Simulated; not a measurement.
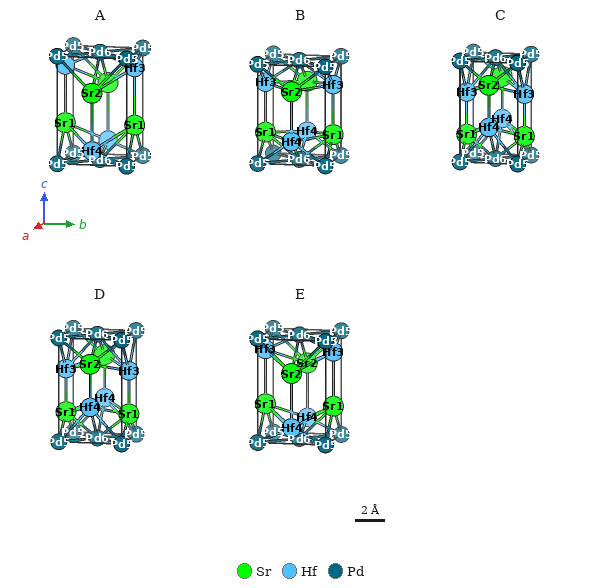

5 geometries from one relaxation of solid SrHfPd (built on the LaSF type) (coarse preliminary run), in shuffled order. The picture is a ball-and-stick view of the cell of the calculation, seen slightly off an axis.

Case: LaSF type (P4/nmm, No. 129).

These are results of DFT PBE, scalar-relativistic, plane waves, PAW, not measurements. Set-up: plane-wave cutoff 420 eV; k-point mesh 4 × 4 × 4; occupations gaussian; smearing width 0.1 eV; no spin polarisation; cell and atoms relaxed; force threshold 0.04 eV/Å; at most 70 steps.

**Put them in the order of the run, from the start to the converged end.**

C, D, B, E, A. They are steps 0, 2, 6, 9, 16, at +1111 meV per atom, +800 meV per atom, +367 meV per atom, +65.4 meV per atom relative to the last. The largest moves relative to the cell, 1.66 Å, are those of Hf3 and Hf4. Hf3 goes along +c. Largest moves by element: Hf 1.66 Å, Sr 0.77 Å. Pd stays in place. Cell: a = b 4.113 → 4.944 Å (+20.2 %), c 7.096 → 7.557 Å (+6.5 %). Volume +53.9 %. Among the contacts that change: Sr1–Hf3 2.963 → 4.045 Å, Sr1–Pd5 2.628 → 3.526 Å, Sr1–Hf4 3.033 → 3.810 Å, Sr1–Hf3 (another image) 4.133 → 3.512 Å. The space group stays P4/nmm (No. 129). The energy falls by 1111 meV per atom in 14 accepted moves (16 points after the start). Largest force component: 2.2 eV/Å at the start, 0.03 eV/Å at the end. Pressure: 20.77 GPa at the start and −0.01 GPa at the end. The SCF was repeated twice at an unchanged geometry on a basis and grid sized afresh for the cell, which shifted the energy by 38.1 meV per atom at most. The run took 2.8 min on 1 thread of Arm Neoverse V2, on a shared host, peak memory 0.53 GiB.

Limits of the set-up: the k-point mesh is coarse for a cell with partly filled bands.
